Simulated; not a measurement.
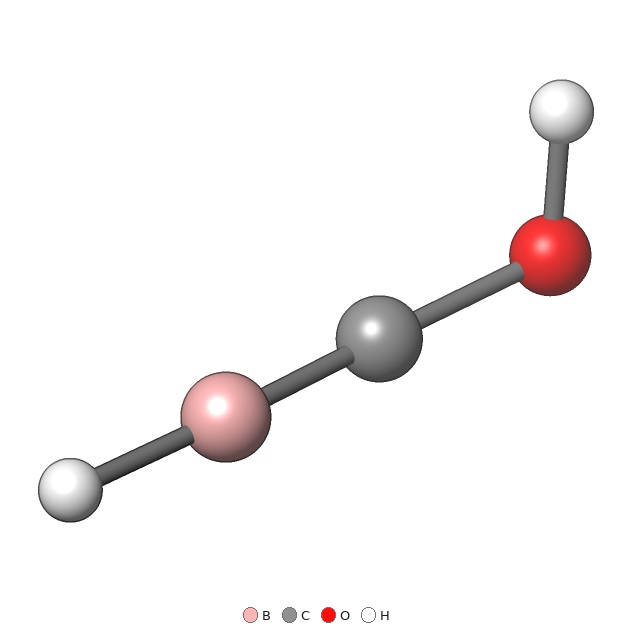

Ball-and-stick drawing of a structure. Every bond is drawn as one stick, whatever its order.

The species has charge −1 and is a spin singlet. The computed structure is the end point of a PBE-D4/def2-SVPD optimisation. No frequency run is at hand to confirm it as a minimum.

> Count the atoms of each element.

CH2BO(-), 5 atoms: 1 carbon, 2 hydrogen, 1 boron and 1 oxygen.

> Count the bonded pairs by element.

1 C–B, 1 C–O, 1 B–H, 1 O–H. Sticks follow a distance rule.

Run time: the run behind this (5 atoms in its input) needed 14 s on 2 threads of Arm Neoverse V1. The host was shared with other jobs. The program was a development build.
